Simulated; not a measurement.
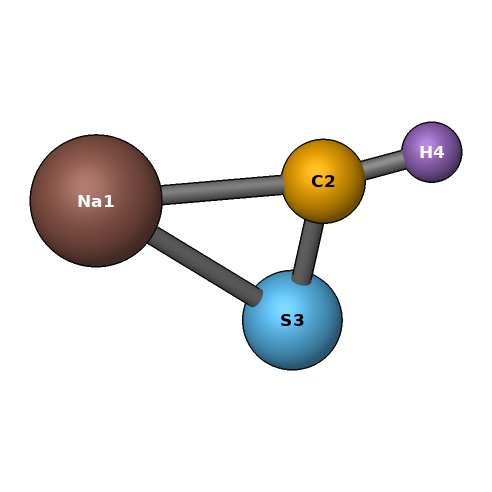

The questions are on Mulliken charges. The computed structure is the end point of a PBE0-D4/def2-TZVP optimisation. No frequency run is at hand to confirm it as a minimum. Method: RKS PBE0-D4/def2-TZVP.

List the Mulliken charges.

| atom | value (e) |
| --- | --- |
| Na1 | 0.71 |
| C2 | −0.53 |
| S3 | −0.29 |
| H4 | 0.11 |

Mulliken values depend strongly on the basis set and can even reverse the polarity of a bond.

Time and hardware: the run behind this (4 atoms in its input) took 19 s of wall time on 2 threads (processor not recorded). The program was a development build.
